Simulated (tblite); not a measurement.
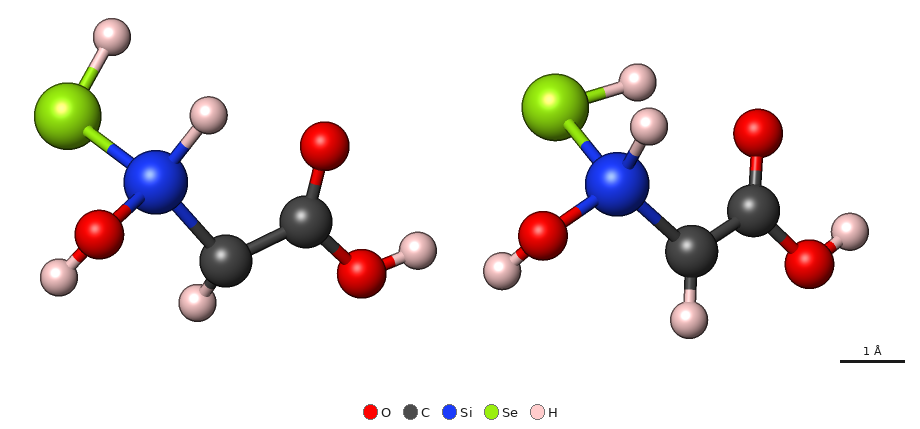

Two geometries of C2H5O3SeSi (multiplicity 2), drawn at one scale. One is the start of a relaxation, the other its converged end. Style: ball-and-stick. Shown at a tilt.

Computed with GFN2-xTB geometry optimisation, gas phase in tblite 0.8.0. 

Which of the two is the end point?

The right one is the relaxed one. An H atom moves most after the best rigid fit: 1.26 Å. Largest moves by element: H 1.26 Å, O 0.87 Å, Se 0.45 Å, C 0.37 Å, Si 0.25 Å. Among the contacts that change: H–Se 1.553 → 1.432 Å, O–Si 1.726 → 1.616 Å, Se–Si 2.278 → 2.340 Å, C–O 1.410 → 1.348 Å. Bond angles that change, for instance: Si–Se–H 110.7° → 91.0°, C–Si–Se 112.1° → 99.4°, C–O–H 121.1° → 109.6°. Among other motions, groups turn about Se–Si by about 35°. Over 99 geometry steps the energy falls by 1.147 eV.

Cost: the GFN2-xTB geometry optimisation behind this (12 atoms in its input) took 0.57 s on one thread of Arm Neoverse V2, with a peak memory of 0.18 GiB. The host was shared with other jobs.
